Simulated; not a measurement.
**C: one candidate of a structure search**

The task: take a trial cell of C to zero force and stress.

Computed with an electronic-structure code (DFT PBE, scalar-relativistic, plane waves, PAW, unless a step's input says otherwise).

**1. The system as given**

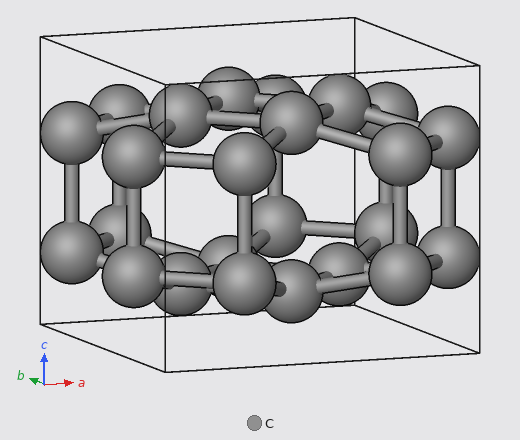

The starting structure, seen slightly off an axis (carbon grey). The cell drawn here is the conventional one.

Structure file:

```xyz
8
Lattice="-2.1912 2.1912 1.8858 2.1912 -2.1912 1.8858 2.1912 2.1912 -1.8858" Properties=species:S:1:pos:R:3 pbc="T T T"
C     0.0000    1.1042    1.1039
C     2.1912    1.0869   -0.7818
C     1.0869    2.1912   -0.7818
C     1.1042    0.0000    1.1039
C     0.0000    1.1042    2.6676
C     2.1912    1.0869    0.7818
C     1.1042    0.0000    2.6676
C     1.0869    2.1912    0.7818
```

A structure generator made this guess: 5-connected net of one element (I4/mmm, No. 139). The dimensions are guesses.

**2. Probe: one point on a coarse mesh**

File input.yaml:

```yaml
crystal:
  lattice:
    - [-2.19118423, 2.19118423, 1.88575108]
    - [2.19118423, -2.19118423, 1.88575108]
    - [2.19118423, 2.19118423, -1.88575108]
  atoms:
    - { symbol: C, position: [0.54468137, 0.29270727, 0.2519741] }
    - { symbol: C, position: [0.04073316, 0.29270727, 0.7480259] }
    - { symbol: C, position: [0.29270727, 0.04073316, 0.7480259] }
    - { symbol: C, position: [0.29270727, 0.54468137, 0.2519741] }
    - { symbol: C, position: [0.95926684, 0.70729273, 0.2519741] }
    - { symbol: C, position: [0.45531863, 0.70729273, 0.7480259] }
    - { symbol: C, position: [0.70729273, 0.95926684, 0.2519741] }
    - { symbol: C, position: [0.70729273, 0.45531863, 0.7480259] }
basis:
  ecutwfc: 420
kpoints:
  mp_grid: { grid: [6, 6, 6] }
hamiltonian:
  xc: pbe
scf:
  occupations: { method: gaussian, width: 0.1 }
  lower_state_search: "off"
output:
  forces: true
  stress: true
  eigenvalues: true
```

The run is started by

```console
$ dft run input.yaml --threads 1 --pin off --max-ram 2560MiB --backend cpu --events-out ev --progress --plain --runs-dir out
```

Standard output, cut to the lines that bear on the results:

```text
Warning: RAYON_NUM_THREADS=1 ignored (pool sized by the plan → 1); use --threads N
[...]
Pseudopotentials: kind: paw
Pseudopotential: C, paw, valence charge 4, recommended cutoff 420 eV (normal), C.paw
Functional definition: PBE
[...]
Crystal: 8 atoms, lattice volume = 36.216 Å³
Basis set: ecut = 420 eV, 703 PW (Γ), exchange–correlation on 50×50×50 points (8 copies of the dense FFT grid, shifted against one another)
Bands: 24, of which v1, the nominal top of the filled ones, is band 16 counted from 1 (15 counted from 0)
Symmetry: 16 space group operations
Space group: I4/mmm (ITA 139), of the structure as read, at distance tolerance 3.3e-5 Å
k-points: 30 of 216
[...]
Fermi energy:    18.530433 eV
[...]
--- Forces (eV/Å), atoms counted from 1 ---
  atom   1  C     -0.00000000     1.36888970     1.80684153
  atom   2  C     -0.00000000    -1.36888970     1.80684153
  atom   3  C     -1.36888970     0.00000000     1.80684153
  atom   4  C      1.36888970    -0.00000000     1.80684153
  atom   5  C      0.00000000     1.36888970    -1.80684153
  atom   6  C      0.00000000    -1.36888970    -1.80684153
  atom   7  C      1.36888970    -0.00000000    -1.80684153
  atom   8  C     -1.36888970    -0.00000000    -1.80684153
[...]
--- Stress (GPa, compression-positive) ---
      176.709788      -0.000000      -0.000000
       -0.000000     176.709788      -0.000000
       -0.000000      -0.000000      86.184445
  P = ⅓ Tr σ = 146.5347 GPa (1465.347 kbar)
--- Band table (eV; the first three rows and the last of 30) ---
[... band rows left out ...]
[...]
```

It took 1.6 s on 1 thread of Arm Neoverse V1, shared host; peak memory 0.28 GiB.

From the probe: pressure 146.5 GPa, largest force 2.27 eV/Å, gap on this mesh none (metal). A guess like this is first relaxed loosely on the coarse mesh.

**3. Spin check on a coarse mesh**

File input.yaml:

```yaml
crystal:
  lattice:
    - [-2.19118423, 2.19118423, 1.88575108]
    - [2.19118423, -2.19118423, 1.88575108]
    - [2.19118423, 2.19118423, -1.88575108]
  atoms:
    - { symbol: C, position: [0.54468137, 0.29270727, 0.2519741], spin: 1.0 }
    - { symbol: C, position: [0.04073316, 0.29270727, 0.7480259], spin: 1.0 }
    - { symbol: C, position: [0.29270727, 0.04073316, 0.7480259], spin: 1.0 }
    - { symbol: C, position: [0.29270727, 0.54468137, 0.2519741], spin: 1.0 }
    - { symbol: C, position: [0.95926684, 0.70729273, 0.2519741], spin: 1.0 }
    - { symbol: C, position: [0.45531863, 0.70729273, 0.7480259], spin: 1.0 }
    - { symbol: C, position: [0.70729273, 0.95926684, 0.2519741], spin: 1.0 }
    - { symbol: C, position: [0.70729273, 0.45531863, 0.7480259], spin: 1.0 }
basis:
  ecutwfc: 420
kpoints:
  mp_grid: { grid: [6, 6, 6] }
hamiltonian:
  xc: pbe
scf:
  occupations: { method: gaussian, width: 0.1 }
  lower_state_search: "off"
output:
  forces: true
  stress: true
  eigenvalues: true
  populations: true
magnetization:
  spin_polarized: true
```

The run is started by

```console
$ dft run input.yaml --threads 1 --pin off --max-ram 2560MiB --backend cpu --events-out ev --progress --plain --runs-dir out
```

Standard output, cut to the lines that bear on the results:

```text
[...]
SCF converged after 13 iterations
Magnetization: 0.0000 μB (16.0000 up, 16.0000 down)
Absolute magnetization: 0.0000 μB (∫|ρ↑−ρ↓|, with the PAW one-centre terms)
Spin contamination: 0.0000 ħ² per cell (⟨S²⟩ above its minimum at these occupations)
[...]
Free energy (F): -1983.872883 eV
[...]
E sigma→0 (E₀):  -1983.867334 eV
Entropy (-TS):   -0.011097 eV (-1.387 meV/atom)
Fermi energy:    18.530444 eV
[...]
--- Band table (eV; the first three rows and the last of 60) ---
[... band rows left out ...]
[...]
--- Löwdin populations: 8 sites ---
  site symbol       q [e]    m [muB]
     0      C      3.9812     0.0000
     1      C      3.9812     0.0000
     2      C      3.9812     0.0000
     3      C      3.9812     0.0000
     4      C      3.9812     0.0000
     5      C      3.9812     0.0000
     6      C      3.9812     0.0000
     7      C      3.9812     0.0000
  spilling = 0.004699 (of n_electrons = 32.000000)
```

It took 5.7 s on 1 thread of Arm Neoverse V1, shared host; peak memory 0.3 GiB.

By site:

| atom | Löwdin electrons |
| --- | --- |
| C1 | 3.98 |
| C2 | 3.98 |
| C3 | 3.98 |
| C4 | 3.98 |
| C5 | 3.98 |
| C6 | 3.98 |
| C7 | 3.98 |
| C8 | 3.98 |

The Löwdin counts miss 0.15 of the 32 electrons, which the atomic orbitals do not span, so they are no charges.

The same cell is solved with trial moments on C. The largest site moment that stays is 0.00 μB and the cell's total 0.00 μB. The workflow keeps spin only above 0.25 μB on a site, so the next run goes without spin.

(Continued in part 2 of 4.)
